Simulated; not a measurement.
# Se on the C site in SiC: how the atoms around it move

Se on the C site in SiC, a crystal with space group F4̄3m: neutral, in a supercell of 54 atoms. The atoms were relaxed with r²SCAN.

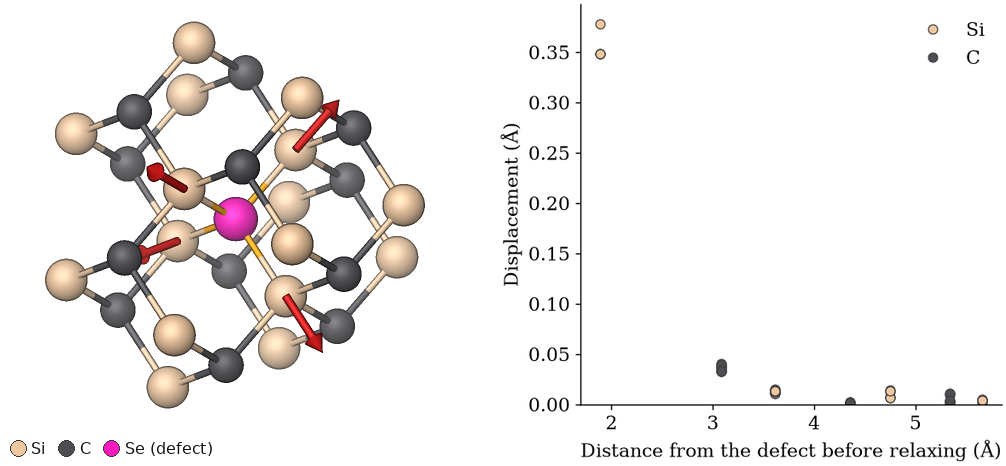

Left: the surroundings of the defect before relaxing, with arrows 4 times as long as the displacements. Right: how far each other atom moves.

The nearest neighbours of the Se atom are four Si. Their distance from it grows from 1.89 to 2.24 Å on average. The largest displacement of another atom is 0.38 Å; beyond 4.6 Å, half the shortest distance between a defect and its periodic image, no atom moves by more than 0.02 Å.

Run time: 2.8 min on 4 threads of Arm Neoverse V1, shared host (relaxation of atoms, r2SCAN, Si27C26Se, 54 atoms, k-mesh 2×2×2, cutoff 500 eV).
